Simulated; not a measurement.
ClF$_{2}$Ge$_{2}$H$_{3}$···H$_{2}$O

```yaml
atoms:
  - { symbol: Ge, position_ang: [-0.0119, 0.1716, -0.0515] }
  - { symbol: Cl, position_ang: [-0.2456, 0.5237, 2.1178] }
  - { symbol: Ge, position_ang: [2.2889, 0.0738, -0.8653] }
  - { symbol: H, position_ang: [2.5120, -1.2902, -1.5421] }
  - { symbol: H, position_ang: [2.4315, 1.2146, -1.9055] }
  - { symbol: H, position_ang: [3.2277, 0.3200, 0.3297] }
  - { symbol: F, position_ang: [-1.0112, 1.3942, -0.8095] }
  - { symbol: F, position_ang: [-0.9160, -1.3137, -0.3498] }
  - { symbol: O, position_ang: [1.3989, -2.1393, 1.1485] }
  - { symbol: H, position_ang: [0.5979, -2.5380, 0.7493] }
  - { symbol: H, position_ang: [1.0289, -1.7038, 1.9597] }
```

Not at a stationary point (largest force 0.6 eV/Å).

Theory: RKS PBE/def2-SVP.

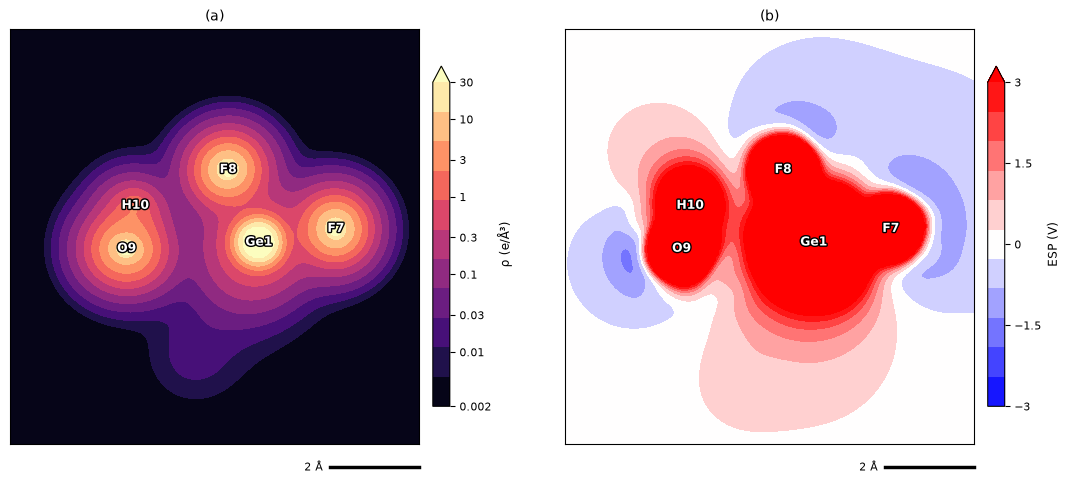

Figure 1. (a) electron density; (b) molecular electrostatic potential on the plane of atoms F7, Ge1 and F8.

Q: What do the fields say about this system?

A: The section cuts through Ge, F, O and H sites.
Ge1···O9 (2.96 Å): the density falls to about 0.1 e/Å³ on the way.
Ge–F (1.75 Å): ρ at the midpoint is about 0.89 e/Å³.
O–H (0.98 Å): the density is about 3.6 e/Å³ at the midpoint.
Outside the dense part of the complex the potential is most negative (−1.5 V) near O9.

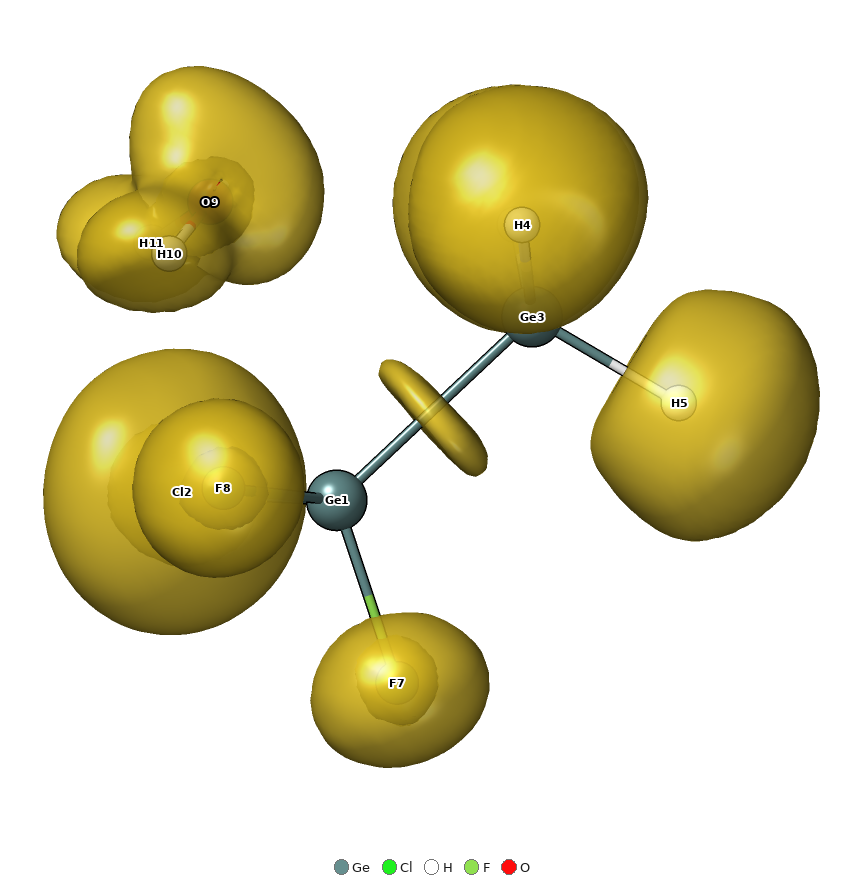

Figure 2. Isosurface of the electron localisation function at 0.75 (yellow), seen at an oblique angle. Core shells and regions of very low density are left out.

Q: Describe the localisation domains.

A: The ELF exceeds this value in one region between bonded Ge–Ge atoms (shared pairs), three regions around hydrogen nuclei, one region wrapped around Cl (its valence shell), two regions wrapped around F (the valence shell of each) and one joined region spread over several atoms (H, O), in which their bonds and any lone pairs are merged.


Ge1···O9 (2.96 Å): the ELF dips to about 0.10 between them. Ge–F (1.75 Å): the ELF peaks at about 0.80 in the valence shell of F, 0.5 Å from its nucleus, and is about 0.25 at the midpoint.

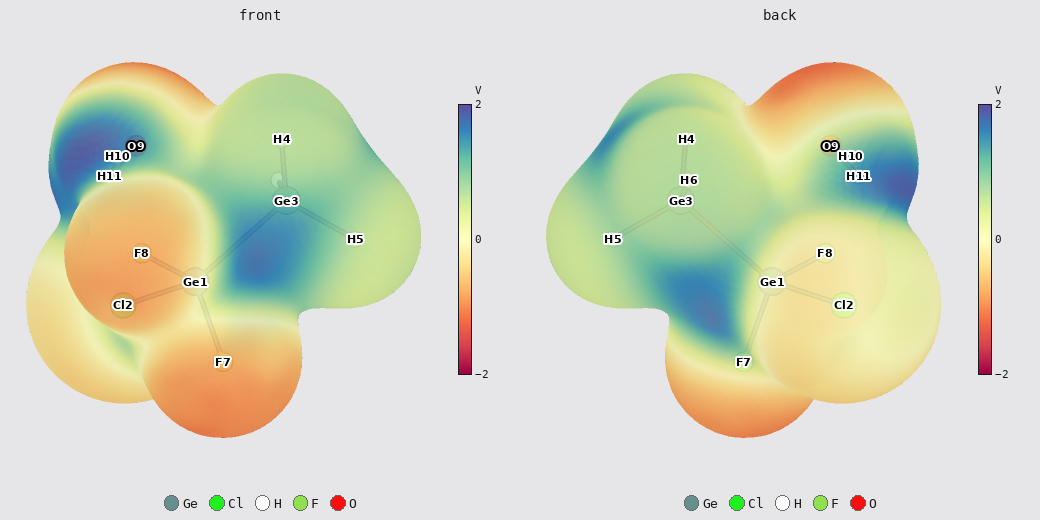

Figure 3. The electrostatic potential painted on the density surface at 0.002 e/bohr³, seen from the front and from behind; red is negative and blue positive.

Q: Which sites attract a positive test charge, and which a negative one?

A: A positive charge is drawn to the negative regions and a negative charge to the positive ones. The most negative region (about −1.1 V, or −25 kcal/mol for a unit charge) lies over O9, the most positive (about +1.9 V, or +44 kcal/mol for a unit charge) over H10 and H11. O9 is a likely acceptor of a hydrogen bond.

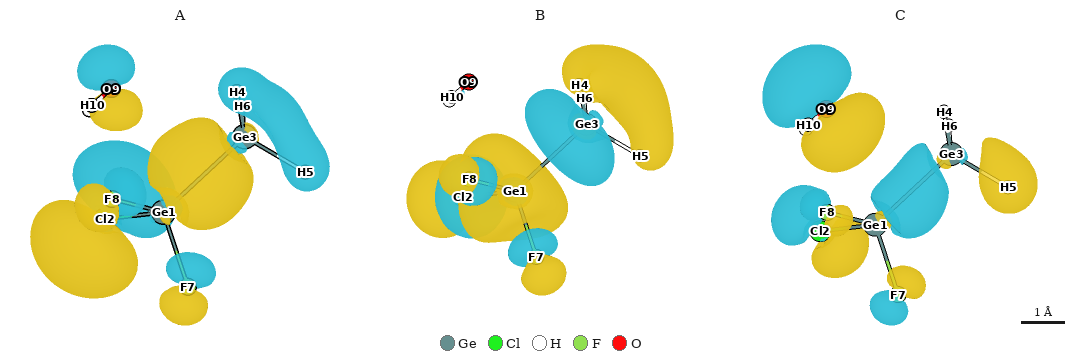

Figure 4. Three frontier orbitals at ±0.08 Å⁻³ᐟ² (yellow and cyan are the two phases), in no order.

Q: Order the three orbitals by energy and name them.

A: A is the HOMO−1 (−7.69 eV). It lies mainly on Cl2 (about 60 %), Ge3 (about 10 %) and Ge1 (about 10 %). C is the HOMO (−7.23 eV). It lies mainly on O9 (about 70 %) and Cl2 (about 5 %); largely a lone pair of O9. B is the LUMO (−2.21 eV). By Hirshfeld shares it lies mainly on Ge1 (about 30 %), Ge3 (about 30 %), Cl2 (about 20 %), F7 (about 10 %) and F8 (about 5 %).

Q: What is the HOMO–LUMO gap?

A: 5.02 eV between the orbital energies.

Timing: the PBE/def2-SVP relaxation behind this (11 atoms in its input) needed 22 s on 4 threads of Arm Neoverse V1, with a peak memory of 0.24 GiB. Launch command: `dft run input.yaml --threads 4 --pin off --max-ram 5120MiB --backend cpu --events-out ev --progress --plain --runs-dir out`. The host was shared, so the time is rough. The program was a development build.
